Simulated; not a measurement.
## Electronic structure of C₅H₁₁Br (SMILES CCC(C)(C)Br) in real space

Input

```
crystal:
  periodic: [false, false, false]
  atoms:
    - {symbol: C, position_ang: [-0.592700, 1.660394, -1.827953]}
    - {symbol: C, position_ang: [0.095914, 1.646967, -0.475066]}
    - {symbol: C, position_ang: [0.192692, 0.298320, 0.237761]}
    - {symbol: C, position_ang: [0.909253, 0.447763, 1.568732]}
    - {symbol: C, position_ang: [0.829115, -0.784702, -0.615259]}
    - {symbol: Br, position_ang: [-1.663606, -0.307620, 0.660468]}
    - {symbol: H, position_ang: [-0.054976, 1.055106, -2.573016]}
    - {symbol: H, position_ang: [-0.648589, 2.687098, -2.218642]}
    - {symbol: H, position_ang: [-1.619008, 1.271299, -1.750443]}
    - {symbol: H, position_ang: [-0.401520, 2.356102, 0.206189]}
    - {symbol: H, position_ang: [1.135546, 2.008414, -0.584920]}
    - {symbol: H, position_ang: [0.928077, -0.502531, 2.120440]}
    - {symbol: H, position_ang: [1.950580, 0.762779, 1.386357]}
    - {symbol: H, position_ang: [0.425063, 1.206700, 2.199478]}
    - {symbol: H, position_ang: [1.849242, -0.471191, -0.895674]}
    - {symbol: H, position_ang: [0.899905, -1.730470, -0.059977]}
    - {symbol: H, position_ang: [0.259742, -0.970406, -1.535506]}
basis:
  gaussian: {orbitals: def2-SVPD}
hamiltonian: {xc: pbe0}
output: {forces: true, orbitals: {seedname: orbitals}}
```

Run with:

```sh
dft run input.yaml --threads 4 --pin off --max-ram 7830MiB --events-out events.jsonl --progress --plain --runs-dir runs
```

Geometry: PBE0-D3(BJ)/def2-SVP.

Method: isolated molecule in a Gaussian basis; Kohn-Sham density functional theory, functional PBE0.

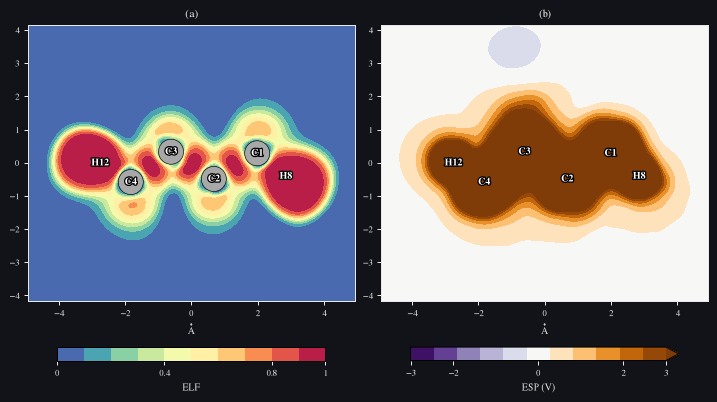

Figure 1. (a) ELF; (b) electrostatic potential on the plane of atoms C1, C2 and C3. Grey discs cover the atomic cores in the ELF map.

> Interpret the plot.

- Atoms in the plane: C and H.
- C–C (1.52 Å): the ELF peaks at about 0.95 between the atoms, as expected for a shared electron pair.
- C–H (1.10 Å): the ELF climbs to about 1 towards the hydrogen, as it does in any bond to H; an ordinary covalent bond to hydrogen.
- In this plane, outside the dense part of the molecule, the potential is most negative (−0.4 V) near H16, which lies off the plane.

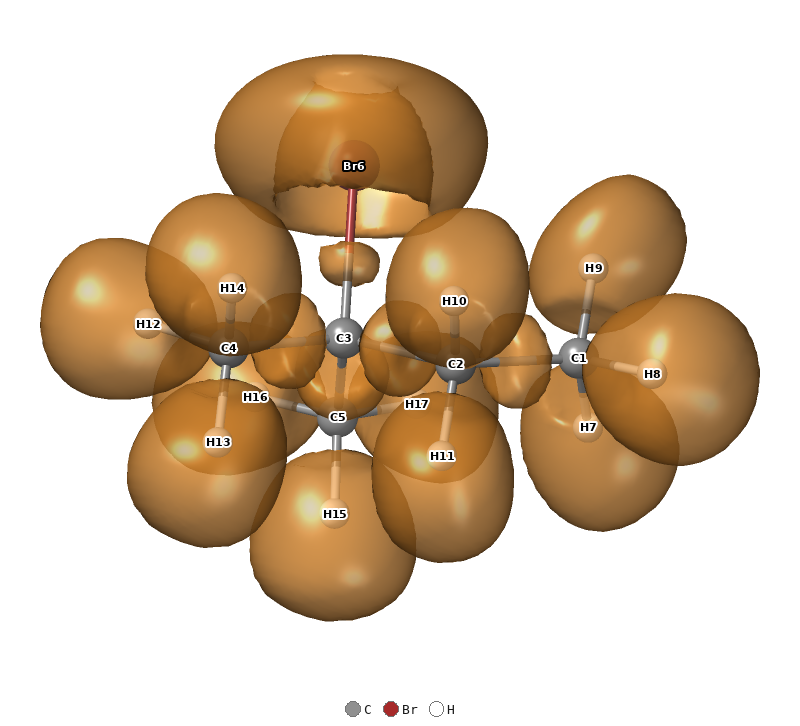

Figure 2. Isosurface of the electron localisation function at 0.75 (orange), seen from one side. Only the valence region is drawn (cores and ρ < 0.01 e/Å³ removed).

> Identify the bonds, lone pairs and shells in this picture.

At this value the surface marks out one region between bonded Br–C atoms (shared pairs), four regions between bonded C–C atoms (shared pairs), eleven regions around hydrogen nuclei and one ring or bowl of non-bonding electrons around Br. Along the contacts the grid gives the following. C–Br (2.00 Å): the ELF peaks at about 0.85 between the atoms, as expected for localised, covalent bonding.

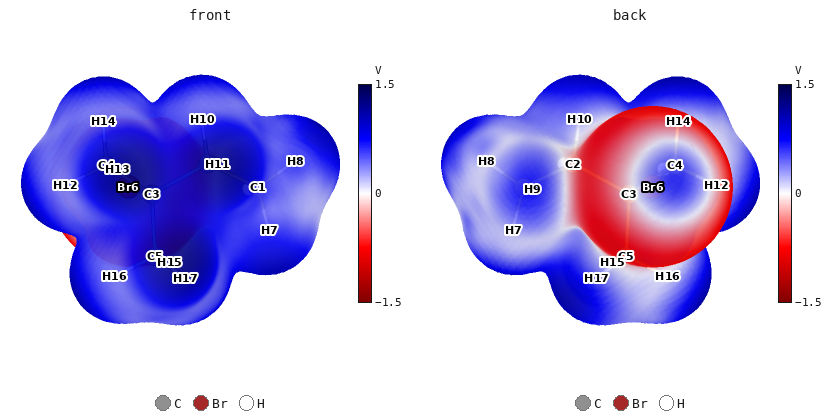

Figure 3. The electrostatic potential painted on the density surface at 0.004 e/bohr³, seen from the front and from behind; the colour scale runs from red (negative) to blue (positive).

> Which sites attract a positive test charge, and which a negative one?

A positive charge is drawn to the negative regions and a negative charge to the positive ones. The most negative region (about −0.8 V, or −18 kcal/mol for a unit charge) lies over Br6, the most positive (about +1.3 V, or +30 kcal/mol for a unit charge) over H11, H13 and H15. Br6 shows a σ-hole: about +0.6 V, or +14 kcal/mol for a unit charge at the tip opposite its bond, against about −0.7 V, or −16 kcal/mol for a unit charge on its flanks.

Timing: the run behind this (17 atoms in its input) took 7.8 s of wall time on 4 threads of Arm Neoverse V1. The host was shared, so the time is rough. The program was a development build.
